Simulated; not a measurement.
**Nudged elastic band of BNH4ClF**

System: BNH4ClF.
Method: RKS PBE-D4/def2-SVP.

One setting was made poor on purpose. It belongs to a series of runs on one base structure; here: band between the two ends.

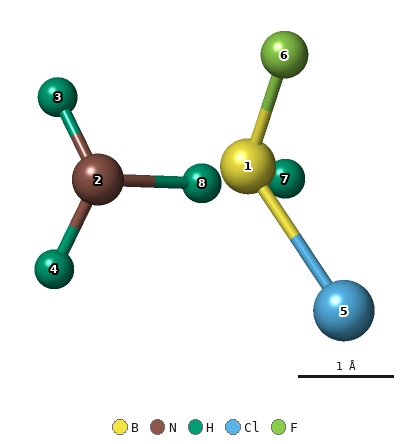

Fig. 1: The structure as given in the input (ball-and-stick view, seen at a tilt; atoms are numbered from 1 in the order of the input). Bond lengths as drawn: B–Cl 1.86 Å, B–F 1.32 Å and H–N 1.06 to 1.28 Å.

## Outcome

```csv
quantity,value
outcome,refused by the program
hardware,"1 thread of Arm Neoverse V2, 24 GiB of memory available, shared host"
```

## What went wrong

The program refused the input: “invalid value for `neb.final_atoms`: is identical to crystal.atoms — the two endpoints must differ for a path to exist” A deliberately poor setting: ends not relaxed.

## The input
```yaml
crystal:
  periodic: [false, false, false]
  atoms:
    - { symbol: B, position_ang: [0.0, 0.0, 0.0] }
    - { symbol: "N", position_ang: [0.0, 0.0, 1.9] }
    - { symbol: H, position_ang: [-0.877, -0.2713, 2.43] }
    - { symbol: H, position_ang: [0.877, 0.2713, 2.43] }
    - { symbol: Cl, position_ang: [1.6108, 0.0, -0.93] }
    - { symbol: F, position_ang: [-1.1431, 0.0, -0.66] }
    - { symbol: H, position_ang: [0.3134, -1.3788, 0.4698] }
    - { symbol: H, position_ang: [0.258, -1.135, 1.3606] }
basis:
  gaussian: { orbitals: def2-SVP }
hamiltonian:
  xc: pbe
  dispersion: d4
neb:
  order_check: false
  images: 5
  f_tol: 0.05
  max_iterations: 60
  final_atoms:
    - { symbol: B, position_ang: [0.0, 0.0, 0.0] }
    - { symbol: "N", position_ang: [0.0, 0.0, 1.9] }
    - { symbol: H, position_ang: [-0.877, -0.2713, 2.43] }
    - { symbol: H, position_ang: [0.877, 0.2713, 2.43] }
    - { symbol: Cl, position_ang: [1.6108, 0.0, -0.93] }
    - { symbol: F, position_ang: [-1.1431, 0.0, -0.66] }
    - { symbol: H, position_ang: [0.3134, -1.3788, 0.4698] }
    - { symbol: H, position_ang: [0.258, -1.135, 1.3606] }
  initial_path:
    images:
      - { positions_ang: [[0.0, 0.0, 0.0], [0.0, 0.0, 1.9], [-0.877, -0.2713, 2.43], [0.877, 0.2713, 2.43], [1.6108, 0.0, -0.93], [-1.1431, 0.0, -0.66], [0.3134, -1.3788, 0.4698], [0.258, -1.135, 1.3606]] }
      - { positions_ang: [[0.0, 0.0, 0.0], [0.0, 0.0, 1.9], [-0.877, -0.2713, 2.43], [0.877, 0.2713, 2.43], [1.6108, 0.0, -0.93], [-1.1431, 0.0, -0.66], [0.3134, -1.3788, 0.4698], [0.258, -1.135, 1.3606]] }
      - { positions_ang: [[0.0, 0.0, 0.0], [0.0, 0.0, 1.9], [-0.877, -0.2713, 2.43], [0.877, 0.2713, 2.43], [1.6108, 0.0, -0.93], [-1.1431, 0.0, -0.66], [0.3134, -1.3788, 0.4698], [0.258, -1.135, 1.3606]] }
      - { positions_ang: [[0.0, 0.0, 0.0], [0.0, 0.0, 1.9], [-0.877, -0.2713, 2.43], [0.877, 0.2713, 2.43], [1.6108, 0.0, -0.93], [-1.1431, 0.0, -0.66], [0.3134, -1.3788, 0.4698], [0.258, -1.135, 1.3606]] }
      - { positions_ang: [[0.0, 0.0, 0.0], [0.0, 0.0, 1.9], [-0.877, -0.2713, 2.43], [0.877, 0.2713, 2.43], [1.6108, 0.0, -0.93], [-1.1431, 0.0, -0.66], [0.3134, -1.3788, 0.4698], [0.258, -1.135, 1.3606]] }
      - { positions_ang: [[0.0, 0.0, 0.0], [0.0, 0.0, 1.9], [-0.877, -0.2713, 2.43], [0.877, 0.2713, 2.43], [1.6108, 0.0, -0.93], [-1.1431, 0.0, -0.66], [0.3134, -1.3788, 0.4698], [0.258, -1.135, 1.3606]] }
      - { positions_ang: [[0.0, 0.0, 0.0], [0.0, 0.0, 1.9], [-0.877, -0.2713, 2.43], [0.877, 0.2713, 2.43], [1.6108, 0.0, -0.93], [-1.1431, 0.0, -0.66], [0.3134, -1.3788, 0.4698], [0.258, -1.135, 1.3606]] }
```

Launch command:
```bash
dft run input.yaml --threads 1 --pin off --max-ram 2048MiB --backend cpu --events-out ev --progress --plain --runs-dir out
```

## What the program printed
```
Error: invalid value for `neb.final_atoms`: is identical to crystal.atoms — the two endpoints must differ for a path to exist
```

Cost: the PBE-D4/def2-SVP path search behind this (8 atoms in its input) lasted 0.04 s of wall time on one thread of Arm Neoverse V2. The machine was shared, so the time is rough. The program was a development build.
